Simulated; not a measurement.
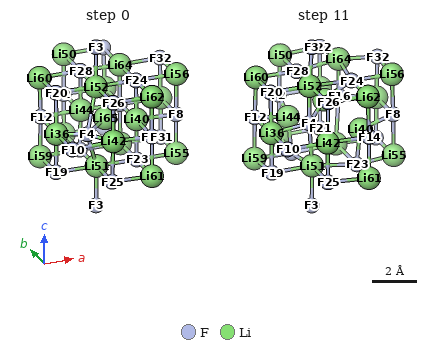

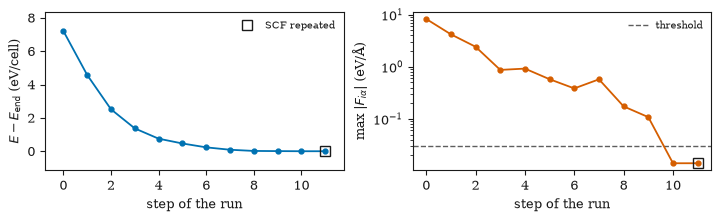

First and last geometry of a relaxation of a defect cell of composition F32Li33, with the history of the run. The picture is a ball-and-stick view of the atoms within 4.2 Å of the atom that moves most (axes of the cell of the calculation (origin shifted)), seen from a free direction.

Method: DFT, PBEsol, PAW, plane waves. Settings: plane-wave cutoff 420 eV; k-point mesh 1 × 1 × 1; mesh shifted by (0.25, 0.25, 0.25); collinear spin; atoms relaxed in a fixed cell; force threshold 0.03 eV/Å; at most 80 steps.

Q: What do the curves and the structures tell?

A: It converged. After 10 accepted moves (11 points after the start) the energy has fallen by 7.211 eV per cell of the calculation. Largest force component: 8.3 eV/Å at the start, 0.014 eV/Å at the end. 1 step only repeated the SCF at the same geometry. A Li atom moves most: 0.87 Å along [1 1 3]. By element the largest moves are Li 0.87 Å, F 0.73 Å. The cell doesn't change. Some distances before and after: Li–Li 2.251 → 3.116 Å, Li–Li 1.466 → 2.172 Å, F–Li 2.490 → 1.842 Å, F–Li 1.958 → 2.605 Å. New bonds form: F–Li (2.46 → 1.84 Å), F–Li (2.49 → 1.84 Å). Bonds break: F–Li (1.96 → 2.61 Å), F–Li (2.01 → 2.62 Å). Among the angles between lasting bonds that change: Li–F–Li 149.5° → 100.9°, Li–F–Li 126.4° → 170.5°, Li–F–Li 63.0° → 97.3°.

Limits of the set-up: the periodic images lie only 8.0 Å apart, so the values are limited by the cell's size.

Cost: a run of the calculation behind this (65 atoms in its input, 3 SCF iterations) took 80 s of wall time on 8 threads of Intel Xeon Platinum 8259CL. Command: `dft run in.yaml --threads 8 --pin off --max-ram 13300MiB --runs-dir r --events-out ev --progress --plain`. The host was shared, and the program was a development build.
